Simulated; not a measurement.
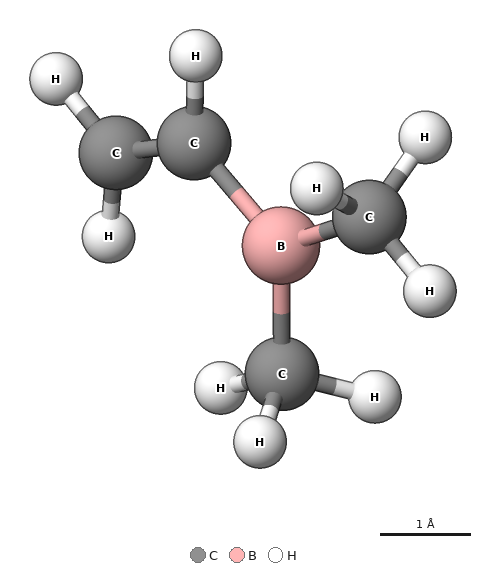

Starting structure of C₄H₉B. Style: ball-and-stick. Shown from a free direction.

The start comes from PBE-D4/def2-SVP.

Computed with an electronic-structure code, RKS PBE0-D4/def2-TZVP.

Input
```yaml
crystal:
  periodic: [false, false, false]
  atoms:
    - {symbol: C, position_ang: [-2.231335, -0.332898, 0.125903]}
    - {symbol: C, position_ang: [-1.189659, 0.264826, -0.497770]}
    - {symbol: B, position_ang: [0.313744, 0.090413, -0.080295]}
    - {symbol: C, position_ang: [0.752374, -0.774648, 1.163449]}
    - {symbol: C, position_ang: [1.406776, 0.828610, -0.951790]}
    - {symbol: H, position_ang: [-2.076226, -0.996223, 0.995262]}
    - {symbol: H, position_ang: [-3.279490, -0.197782, -0.194674]}
    - {symbol: H, position_ang: [-1.433884, 0.911734, -1.363676]}
    - {symbol: H, position_ang: [1.290624, -0.114398, 1.882967]}
    - {symbol: H, position_ang: [1.515577, -1.523383, 0.851265]}
    - {symbol: H, position_ang: [-0.049988, -1.301492, 1.717183]}
    - {symbol: H, position_ang: [2.457654, 0.679964, -0.633842]}
    - {symbol: H, position_ang: [1.314544, 0.513450, -2.016377]}
    - {symbol: H, position_ang: [1.196491, 1.922628, -0.968606]}
basis:
  gaussian: {orbitals: def2-TZVP}
hamiltonian: {xc: pbe0, dispersion: d4}
relax: {f_tol: 0.005, max_steps: 150}
```

Q: Where does the relaxation end?

A: After 8 geometry steps the energy has fallen by 1.39 kcal/mol. Largest force component: 0.65 eV/Å at the start, 0.0025 eV/Å at the end. The forces were under the threshold at step 4 (counted from 0), but the run went on from there. H10 moves most after the best rigid fit: 0.065 Å. Largest moves by element: H 0.065 Å, C 0.023 Å, B 0.007 Å. Some distances before and after: C1–C2 1.353 → 1.335 Å, C1–H6 1.104 → 1.086 Å, C4–H9 1.115 → 1.097 Å, C2–H8 1.108 → 1.091 Å.

Step by step:

| step | E − E(0), kcal/mol | largest force component, eV/Å |
| --- | --- | --- |
| 0 | 0.00 | 0.6451 |
| 1 | -1.29 | 0.1525 |
| 2 | -1.37 | 0.1061 |
| 3 | -1.38 | 0.0073 |
| 4 | -1.39 | 0.0040 |
| 5 | -1.39 | 0.0059 |
| 6 | -1.39 | 0.0089 |
| 7 | -1.39 | 0.0062 |
| 8 | -1.39 | 0.0025 |

Final geometry:

```xyz
14

C    -2.2087   -0.3275    0.1277
C    -1.1844    0.2507   -0.5030
B     0.3071    0.0927   -0.0797
C     0.7473   -0.7699    1.1522
C     1.3922    0.8350   -0.9378
H    -2.0550   -0.9584    0.9983
H    -3.2398   -0.2008   -0.1911
H    -1.4254    0.8691   -1.3690
H     1.3168   -0.1414    1.8481
H     1.4593   -1.5361    0.8212
H    -0.0469   -1.2642    1.7136
H     2.4224    0.7001   -0.6029
H     1.3257    0.5108   -1.9842
H     1.1767    1.9108   -0.9643
```

After the run, drawn alike:

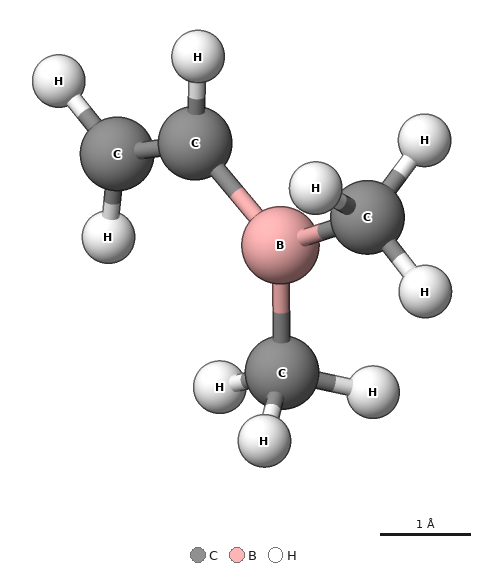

A run of the PBE0-D4/def2-TZVP relaxation behind this (14 atoms in its input) needed 32 s of wall time on 4 threads of Arm Neoverse V2. Command: `dft run in.yaml --threads 4 --pin off --events-out ev --progress --plain --max-ram 10444MiB`. The host was shared with other jobs. The program was a development build.
